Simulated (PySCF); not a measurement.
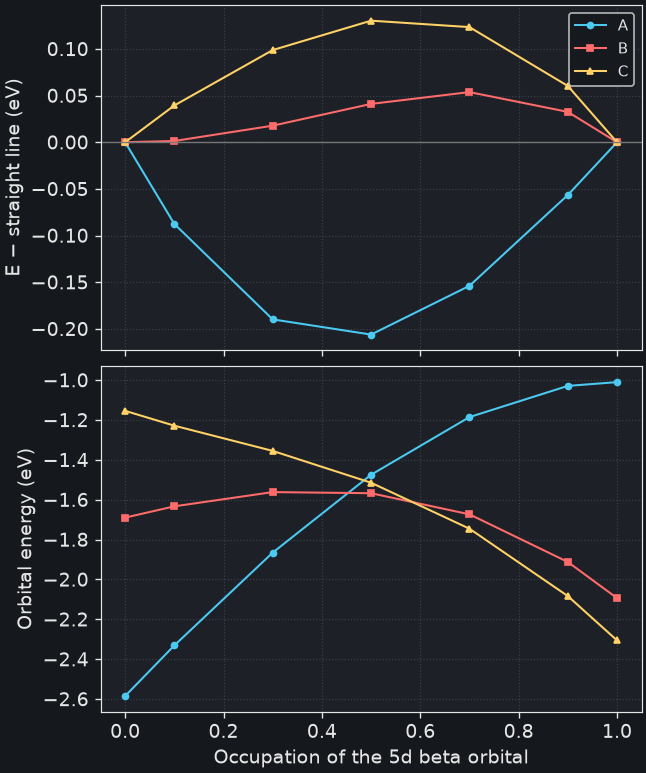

One 5d beta orbital of Ir⁻ ([Xe] 4f¹⁴ 5d⁸ 6s²) is emptied in steps. The plot gives the energy less the straight line between the integer ends; the lower panel gives the orbital energy. PySCF, aug-cc-pVDZ-PP with a 60-electron core potential, unrestricted single determinants, no spin-orbit coupling. The curves are BHandHLYP, LC-wPBE and wB97X in some order.

Which curve is which method, and what does its shape mean?

A is BHandHLYP: convex (delocalisation error), largest departure −0.21 eV, removal energy 1.582 eV, orbital energy from −1.01 eV when full to −2.58 eV when empty; B is wB97X: S-shaped, convex at low filling and concave at high, largest departure 0.054 eV, removal energy 1.674 eV, orbital energy from −2.09 eV when full to −1.69 eV when empty; C is LC-wPBE: concave (localisation error), largest departure 0.13 eV, removal energy 1.588 eV, orbital energy from −2.31 eV when full to −1.15 eV when empty. The measured removal energy is 1.564 eV. The exact energy is a straight line between whole electron numbers.

Run times: 3 timed runs behind this needed 10 to 13 s of wall time each, on one thread of Arm Neoverse N1 or Arm Neoverse V1. The hosts were shared with other jobs, which can slow a run.
